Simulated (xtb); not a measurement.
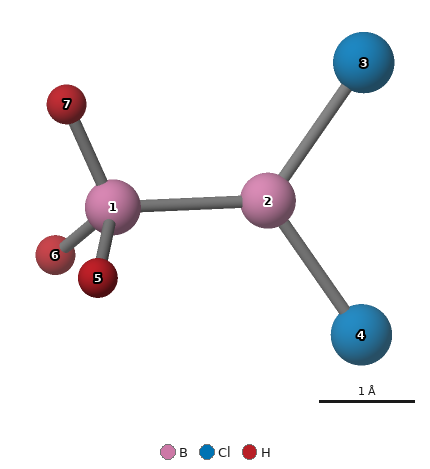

The structure (ball-and-stick view, seen at a tilt; atoms are numbered from 1 in the order of the input). Bond lengths as drawn: B–B 1.68 Å, B–Cl 1.77 Å and B–H 1.21 to 1.22 Å.

# Energy and gradient calculation of B2H3Cl2 (charge −1)

System: B2H3Cl2, charge −1.
Method: GFN2-xTB (xtb 6.7.1).

The geometry comes from this level: GFN2-xTB.

Input file (struc.xyz)
```
7

B     -0.47978000     0.66968000    -0.08226000
B      0.52243000    -0.66092000     0.10533000
Cl     2.14494000    -0.67308000     0.81508000
Cl     0.09517000    -2.30226000    -0.39844000
H     -1.53660000     0.46028000     0.49025000
H     -0.74816000     0.80232000    -1.26509000
H      0.00199000     1.70398000     0.33513000
```

Hardware: 1 thread of Intel Xeon (Granite Rapids), 128 GiB of memory available, shared host.

Run as:
```bash
xtb struc.xyz --grad --chrg -1 --gfn 2 --json > out.txt
```

The program's output
```
* xtb version 6.7.1
   ID    Z sym.   atoms
    1    5 B      1, 2
    2   17 Cl     3, 4
    3    1 H      5-7

           -------------------------------------------------
          |                Calculation Setup                |
           -------------------------------------------------

          program call               : xtb struc.xyz --grad --chrg -1 --gfn 2 --json
          coordinate file            : struc.xyz
          omp threads                :                     1

           -------------------------------------------------
          |                 G F N 2 - x T B                 |
           -------------------------------------------------

      * Hamiltonian:
        H0-scaling (s, p, d)           1.850000    2.230000    2.230000
        zeta-weighting                 0.500000
      * Dispersion:
        s8                             2.700000
        a1                             0.520000
        a2                             5.000000
        s9                             5.000000
      * Repulsion:
        kExp                           1.500000    1.000000
        rExp                           1.000000
      * Coulomb:
        alpha                          2.000000
        third order                    shell-resolved
        anisotropic                    true
        a3                             3.000000
        a5                             4.000000
        cn-shift                       1.200000
        cn-exp                         4.000000
        max-rad                        5.000000

          ...................................................
          :                      SETUP                      :
          :.................................................:
          :  # basis functions                  31          :
          :  # atomic orbitals                  29          :
          :  # shells                           13          :
          :  # electrons                        24          :
          :  max. iterations                   250          :
          :  Hamiltonian                  GFN2-xTB          :
          :  restarted?                      false          :
          :  GBSA solvation                  false          :
          :  PC potential                    false          :
          :  electronic temp.          300.0000000     K    :
          :  accuracy                    1.0000000          :
          :  -> integral cutoff          0.2500000E+02      :
          :  -> integral neglect         0.1000000E-07      :
          :  -> SCF convergence          0.1000000E-05 Eh   :
          :  -> wf. convergence          0.1000000E-03 e    :
          :  Broyden damping             0.4000000          :
          :  net charge                         -1          :
          :  unpaired electrons                  0          :
          ...................................................

 iter      E             dE          RMSdq      gap      omega  full diag
   1    -12.9903462 -0.129903E+02  0.116E+01    3.95       0.0  T
   2    -13.3240192 -0.333673E+00  0.756E+00    2.35       1.0  T
   3    -13.3604896 -0.364704E-01  0.437E+00    3.56       1.0  T
   4    -13.3736871 -0.131976E-01  0.226E+00    2.56       1.0  T
   5    -13.4100797 -0.363926E-01  0.721E-01    3.09       1.0  T
   6    -13.4101599 -0.801713E-04  0.361E-01    3.05       1.0  T
   7    -13.4100026  0.157300E-03  0.328E-01    3.08       1.0  T
   8    -13.4105693 -0.566705E-03  0.120E-01    3.07       1.0  T
   9    -13.4105983 -0.289616E-04  0.316E-02    3.06       1.2  T
  10    -13.4105994 -0.118379E-05  0.143E-02    3.06       2.6  T
  11    -13.4105997 -0.269727E-06  0.520E-03    3.06       7.3  T
  12    -13.4105998 -0.107146E-06  0.175E-03    3.06      21.6  T
  13    -13.4105998  0.415475E-08  0.131E-03    3.06      28.7  T
  14    -13.4105998 -0.891692E-08  0.290E-04    3.06     130.5  T
  15    -13.4105998 -0.211443E-09  0.178E-04    3.06     212.1  T

   *** convergence criteria satisfied after 15 iterations ***

         #    Occupation            Energy/Eh            Energy/eV
      -------------------------------------------------------------
         1        2.0000           -0.8939819             -24.3265
       ...           ...                  ...                  ...
         6        2.0000           -0.2935433              -7.9877
         7        2.0000           -0.2742308              -7.4622
         8        2.0000           -0.2701731              -7.3518
         9        2.0000           -0.2574444              -7.0054
        10        2.0000           -0.2062845              -5.6133
        11        2.0000           -0.2015904              -5.4856
        12        2.0000           -0.1833254              -4.9885 (HOMO)
        13                         -0.0709391              -1.9304 (LUMO)
        14                          0.1131053               3.0778
        15                          0.1209498               3.2912
        16                          0.1899427               5.1686
        17                          0.1899621               5.1691
       ...                                ...                  ...
        29                          0.7172829              19.5183
      -------------------------------------------------------------
                  HL-Gap            0.1123863 Eh            3.0582 eV
             Fermi-level           -0.1271323 Eh           -3.4594 eV

 SCC (total)                   0 d,  0 h,  0 min,  0.004 sec
 SCC setup                      ...        0 min,  0.000 sec (  1.350%)
 Dispersion                     ...        0 min,  0.000 sec (  0.509%)
 classical contributions        ...        0 min,  0.000 sec (  0.228%)
 integral evaluation            ...        0 min,  0.001 sec ( 16.002%)
 iterations                     ...        0 min,  0.002 sec ( 54.902%)
 molecular gradient             ...        0 min,  0.001 sec ( 25.652%)
 printout                       ...        0 min,  0.000 sec (  1.194%)

         :::::::::::::::::::::::::::::::::::::::::::::::::::::
         ::                     SUMMARY                     ::
         :::::::::::::::::::::::::::::::::::::::::::::::::::::
         :: total energy             -13.370709746159 Eh    ::
         :: gradient norm              0.000324469189 Eh/a0 ::
         :: HOMO-LUMO gap              3.058186332703 eV    ::
         ::.................................................::
         :: SCC energy               -13.410597961288 Eh    ::
         :: -> isotropic ES            0.163654248114 Eh    ::
         :: -> anisotropic ES          0.005335740502 Eh    ::
         :: -> anisotropic XC         -0.009104046684 Eh    ::
         :: -> dispersion             -0.005842590369 Eh    ::
         :: repulsion energy           0.039888215129 Eh    ::
         :: add. restraining           0.000000000000 Eh    ::
         :: total charge              -1.000000000000 e     ::
         :::::::::::::::::::::::::::::::::::::::::::::::::::::

           -------------------------------------------------
          |                Property Printout                |
           -------------------------------------------------

    * Orbital Energies and Occupations

         #    Occupation            Energy/Eh            Energy/eV
      -------------------------------------------------------------
         1        2.0000           -0.8939819             -24.3265
         2        2.0000           -0.8917621             -24.2661
         3        2.0000           -0.3439737              -9.3600
         4        2.0000           -0.3096755              -8.4267
         5        2.0000           -0.3046203              -8.2891
         6        2.0000           -0.2935433              -7.9877
         7        2.0000           -0.2742308              -7.4622
         8        2.0000           -0.2701731              -7.3518
         9        2.0000           -0.2574444              -7.0054
        10        2.0000           -0.2062845              -5.6133
        11        2.0000           -0.2015904              -5.4856
        12        2.0000           -0.1833254              -4.9885 (HOMO)
        13                         -0.0709391              -1.9304 (LUMO)
        14                          0.1131053               3.0778
        15                          0.1209498               3.2912
        16                          0.1899427               5.1686
        17                          0.1899621               5.1691
        18                          0.1905673               5.1856
        19                          0.1906261               5.1872
        20                          0.1909853               5.1970
        21                          0.1910367               5.1984
        22                          0.1940973               5.2817
        23                          0.2107030               5.7335
       ...                                ...                  ...
        29                          0.7172829              19.5183
      -------------------------------------------------------------
                  HL-Gap            0.1123863 Eh            3.0582 eV
             Fermi-level           -0.1271323 Eh           -3.4594 eV

     #   Z          covCN         q      C6AA      α(0)
     1   5 B        3.705     0.089    20.997     7.414
     2   5 B        2.598     0.363    16.694     6.938
     3  17 Cl       0.980    -0.394   111.984    16.190
     4  17 Cl       0.981    -0.393   111.944    16.187
     5   1 H        0.915    -0.213    11.836     5.381
     6   1 H        0.915    -0.212    11.779     5.368
     7   1 H        0.918    -0.241    14.502     5.956

 Mol. C6AA /au·bohr⁶  :       1639.503098
 Mol. C8AA /au·bohr⁸  :      52176.994787
 Mol. α(0) /au        :         63.432674

Wiberg/Mayer (AO) data.
largest (>0.10) Wiberg bond orders for each atom

 ---------------------------------------------------------------------------
     #   Z sym  total        # sym  WBO       # sym  WBO       # sym  WBO
 ---------------------------------------------------------------------------
     1   5 B    3.696 --     2 B    0.989     7 H    0.926     5 H    0.876
                             6 H    0.875
     2   5 B    2.974 --     1 B    0.989     4 Cl   0.925     3 Cl   0.923
     3  17 Cl   0.983 --     2 B    0.923
     4  17 Cl   0.984 --     2 B    0.925
     5   1 H    0.955 --     1 B    0.876
     6   1 H    0.955 --     1 B    0.875
     7   1 H    0.942 --     1 B    0.926
 ---------------------------------------------------------------------------

Topologies differ in total number of bonds
Writing topology from bond orders to xtbtopo.mol

molecular dipole:
                 x           y           z       tot (Debye)
 q only:       -0.472       0.586      -0.095
   full:       -0.446       0.515      -0.099       1.751
molecular quadrupole (traceless):
                xx          xy          yy          xz          yz          zz
 q only:       -1.704       4.165      -5.056      -3.700      -0.776       6.760
  q+dip:       -2.376       3.967      -6.127      -5.145      -1.552       8.503
   full:       -2.448       4.484      -6.594      -5.352      -1.536       9.042

           -------------------------------------------------
          | TOTAL ENERGY              -13.370709746159 Eh   |
          | GRADIENT NORM               0.000324469189 Eh/α |
          | HOMO-LUMO GAP               3.058186332703 eV   |
           -------------------------------------------------

------------------------------------------------------------------------
------------------------------------------------------------------------
 total:
 *  cpu-time:     0 d,  0 h,  0 min,  0.010 sec
 * ratio c/w:     1.000 speedup
 SCF:
 *  cpu-time:     0 d,  0 h,  0 min,  0.004 sec
 * ratio c/w:     1.000 speedup
```

Standard error
```
normal termination of xtb
```

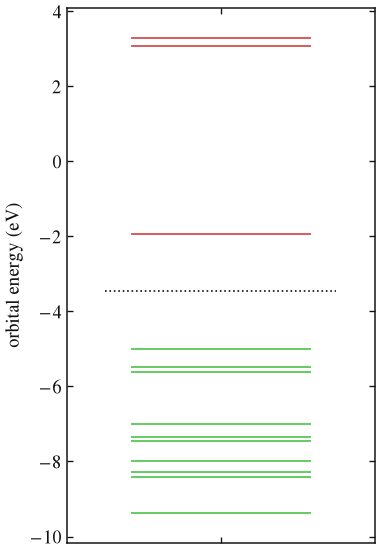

Orbital energies near the frontier; the dotted line parts filled from empty levels, and levels within 0.02 eV of each other stand side by side. Highest filled −4.99 eV, lowest empty −1.93 eV, 3.06 eV apart.

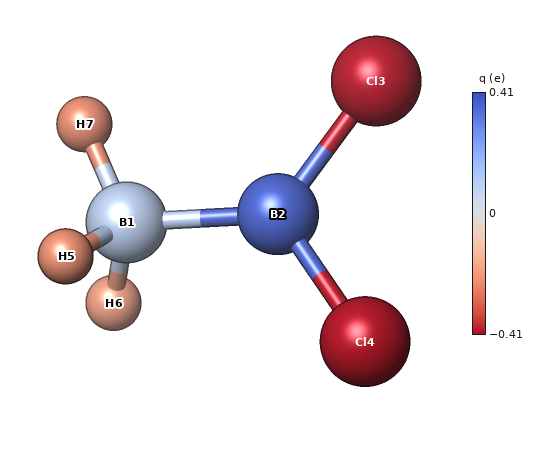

Mulliken charges, as the colour of each atom (ball-and-stick view, seen at a tilt; atoms are numbered from 1 in the order of the input). By element: B +0.09 to +0.36, Cl −0.39 and H −0.24 to −0.21 e.

Key numbers

```tsv
quantity	value
outcome	converged
electrons treated	24
total energy	−13.370710 hartree
dispersion energy	−0.005843 hartree
basis functions	31
largest force	0.012 eV/Å
HOMO	−4.99 eV
LUMO	−1.93 eV
peak memory	0.068 GiB
```
